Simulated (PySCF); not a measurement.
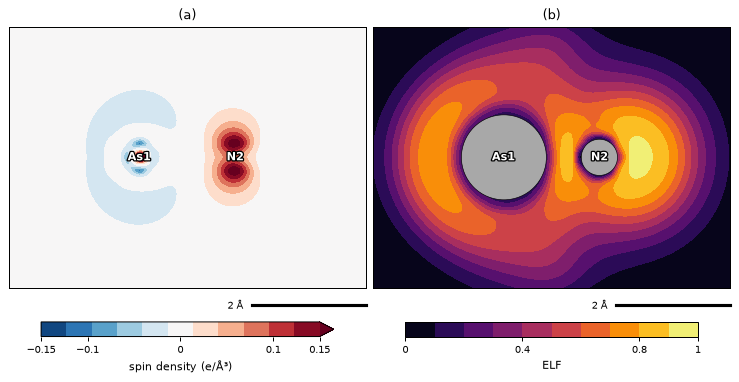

AsN (charge −1, doublet). (a) spin density; (b) ELF on a plane that holds the molecular axis. Grey discs cover the atomic cores in the ELF map.

Theory: PBE0/def2-TZVPPD, non-relativistic Hamiltonian with scalar-relativistic core potentials where named, at a bond length of 1.679 Å in PySCF 2.14.0.

| atom | x (Å) | y (Å) | z (Å) |
| --- | --- | --- | --- |
| As | 0.0000 | 0.0000 | -0.2644 |
| N | 0.0000 | 0.0000 | 1.4146 |

Question: What do the fields say about this system?

Answer: The plane passes through As and N nuclei. As–N (1.68 Å): the ELF peaks at about 0.85 between the atoms, as expected for a polar covalent bond. The ELF also peaks beside N2, away from the bonds: non-bonding electrons, paired or unpaired. The unpaired spin (1 electron) lies mostly on As1 (about 0.5) and N2 (about 0.5), in electrons by Hirshfeld's partition.
